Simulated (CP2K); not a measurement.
# Bond angles in 50Al₂O₃–50SiO₂ (mol %) glass

A 50Al₂O₃–50SiO₂ (mol %) glass at 2.49 g/cm³. 80 atoms were melted at 4000 K with the pair potential of Pedone and co-workers (2006) and cooled to 300 K at 60 K/ps. After that cell and atoms were relaxed with PBE in CP2K, which took the density from 2.74 to 2.49 g/cm³.

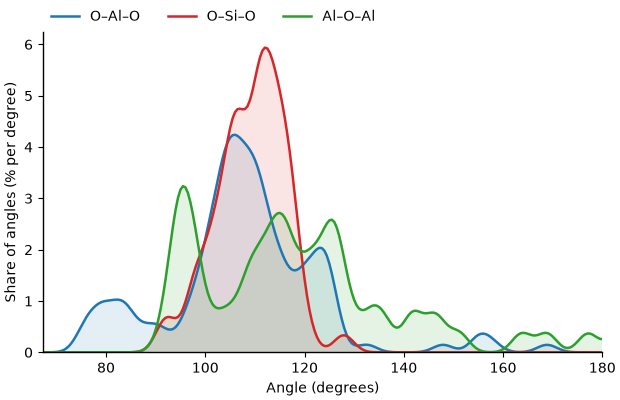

The O–Al–O angles average 108.0° with a standard deviation of 15.7°; 17 of the 20 Al atoms have four neighbours, 2 five and 1 six, counted to 2.4 Å. The O–Si–O angles average 109.2° with a standard deviation of 6.9°; nearly all Si atoms have four neighbours. The Al–O–Al angles average 118.6° with a standard deviation of 19.5°. The curves are smoothed by 2°.

Unless a measurement is named, the values are calculated.

The run (CP2K, relaxation, PBE, Al2SiO5, 80 atoms, k-mesh 1×1×1, basis SZV-MOLOPT-SR-GTH) took 9.6 min on 4 MPI ranks of Arm Neoverse V1, shared host.
